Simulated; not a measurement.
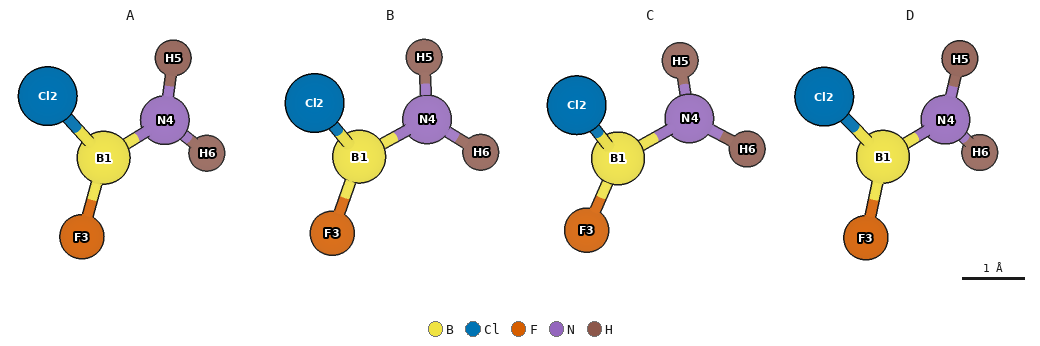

4 geometries from one relaxation of BNH₂ClF, in shuffled order. The picture is a ball-and-stick view, seen from a free direction.

The run prepares the start of a later molecular dynamics calculation, from a guessed geometry.

Method: RKS PBE-D4/6-31G* in the program. Set-up: no spin polarisation; force threshold 0.02 eV/Å; at most 40 steps.

Q: Put them in the order of the run, from the start to the converged end.

A: C, B, A, D. They are steps 0, 1, 3, 6, at +110.3 kJ/mol, +54.9 kJ/mol, +4.55 kJ/mol relative to the last. The energy falls by 110.3 kJ/mol in 6 geometry steps. Largest force component: 3.4 eV/Å at the start, 0.011 eV/Å at the end. The atom that moves furthest after the best rigid fit is H6 (0.70 Å). Largest moves by element: H 0.70 Å, Cl 0.43 Å, F 0.42 Å, B 0.08 Å, N 0.08 Å. Some distances before and after: B1–N4 1.550 → 1.401 Å, B1–Cl2 1.860 → 1.785 Å, N4–H5 1.060 → 1.016 Å, B1–F3 1.320 → 1.341 Å. Bond angles that change, for instance: H5–N4–H6 120.0° → 115.0°, B1–N4–H5 120.0° → 123.0°. Among other motions, groups turn about B1–N4 by about 65°.

Timing: the PBE-D4/6-31G* relaxation behind this (6 atoms in its input) needed 12 s of wall time on one thread of Intel Xeon Platinum 8375C (Ice Lake), with a peak memory of 0.17 GiB. The host was shared, and the program was a development build.
